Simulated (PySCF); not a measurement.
```yaml
atoms:
  - { symbol: Na, position_ang: [0.0000, 0.0000, -0.8111] }
  - { symbol: B, position_ang: [0.0000, 0.0000, 1.6939] }
```

Theory: PBE0/cc-pVDZ(-PP), non-relativistic Hamiltonian with scalar-relativistic core potentials where named, at a bond length of 2.505 Å (PySCF 2.14.0).

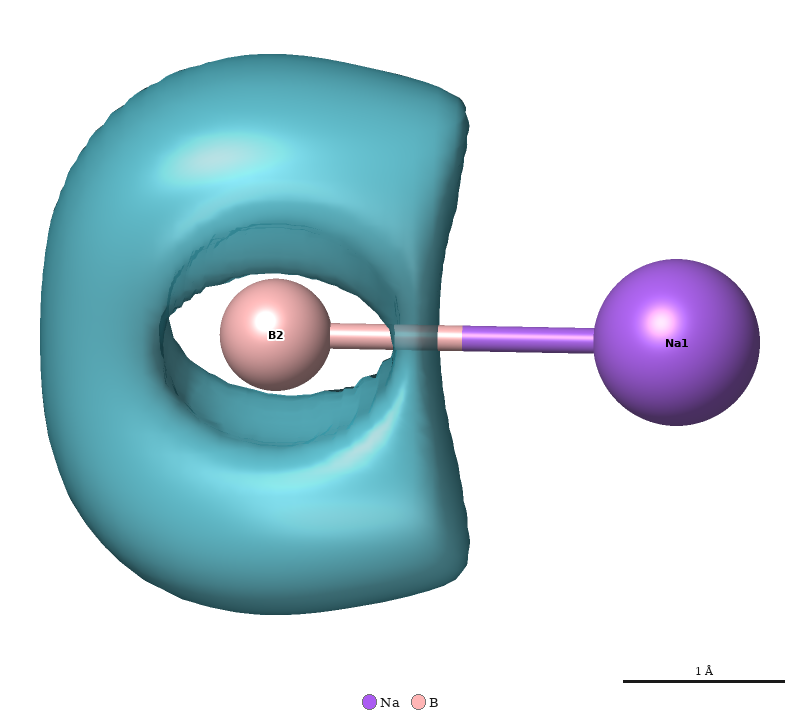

NaB (triplet). Isosurface of the ELF at 0.9 (cyan), seen from one side. Core shells and regions of very low density are left out.

**Where are the electrons localised?**

The surface consists of one region wrapped around B (its valence shell).

Values along some short contacts:
Na–B (2.50 Å): the ELF peaks at about 0.95 in the valence shell of B, 0.8 Å from its nucleus, and is about 0.45 at the midpoint.
